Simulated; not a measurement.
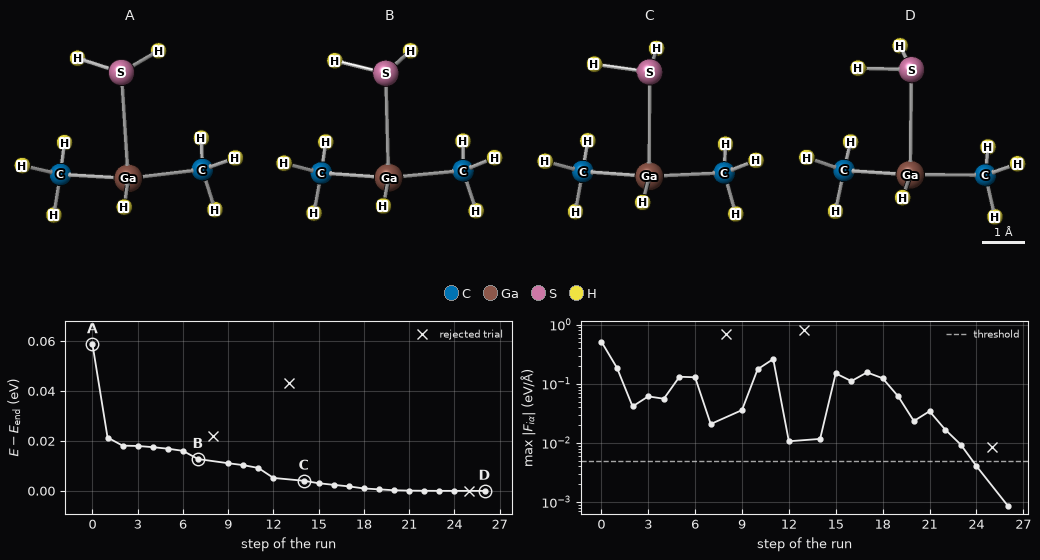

Frames of a relaxation of C2H9GaS, marked on the history of the run. Style: ball-and-stick. Shown at a tilt.

The start comes from PBE-D4/def2-SVP.

These are results of RKS PBE0-D4/def2-TZVP, not measurements.

Input file:
```yaml
crystal:
  periodic: [false, false, false]
  atoms:
    - {symbol: C, position_ang: [-0.614024, 1.599910, -0.687091]}
    - {symbol: Ga, position_ang: [-0.207800, -0.354482, -0.769880]}
    - {symbol: C, position_ang: [1.605755, -0.975392, -0.209043]}
    - {symbol: S, position_ang: [-1.465067, -1.006271, 1.560574]}
    - {symbol: H, position_ang: [-1.703796, 1.806091, -0.680687]}
    - {symbol: H, position_ang: [-0.155973, 2.079654, 0.202927]}
    - {symbol: H, position_ang: [-0.192860, 2.102800, -1.583920]}
    - {symbol: H, position_ang: [-1.103943, -1.292305, -1.686556]}
    - {symbol: H, position_ang: [2.320964, -0.822535, -1.045468]}
    - {symbol: H, position_ang: [1.990186, -0.398056, 0.657755]}
    - {symbol: H, position_ang: [1.629320, -2.055076, 0.042696]}
    - {symbol: H, position_ang: [-0.332208, -1.003062, 2.318274]}
    - {symbol: H, position_ang: [-1.750154, 0.284025, 1.895219]}
basis:
  gaussian: {orbitals: def2-TZVP}
hamiltonian: {xc: pbe0, dispersion: d4}
relax: {f_tol: 0.005, max_steps: 150}
```

Launched with:
```bash
dft run in.yaml --threads 4 --pin off --events-out ev --progress --plain --max-ram 10444MiB
```

**Describe the path.**

After 23 accepted moves (26 points after the start) the energy has fallen by 0.059 eV. The largest force component goes from 0.52 to 0.00087 eV/Å. The line search rejected the trial steps at points 8, 13, 25 of the run, counted from 0. The forces were under the threshold at step 24 (counted from 0), but the run went on from there. The largest move after the best rigid fit is that of H12, 1.04 Å. By element the largest moves are H 1.04 Å, S 0.31 Å, C 0.16 Å, Ga 0.11 Å. Near-neighbour distances that change, for instance: Ga2–S4 2.727 → 2.661 Å, S4–H12 1.363 → 1.344 Å, C1–H5 1.109 → 1.093 Å, Ga2–C3 1.997 → 1.984 Å. Bond angles that change, for instance: S4–Ga2–H8 95.3° → 92.7°, Ga2–S4–H12 95.2° → 97.6°, C1–Ga2–S4 96.0° → 98.1°. Among other motions, groups turn about Ga2–S4 by about 55°. Cost: 84 s on 4 threads of Arm Neoverse V2 (shared host). From step 0 to 7: H13 moves most (0.31 Å), energy −0.046 eV. From step 7 to 14: H12 moves most (0.39 Å), energy −0.009 eV. From step 14 to 26: H12 moves most (0.40 Å), energy −0.004 eV.
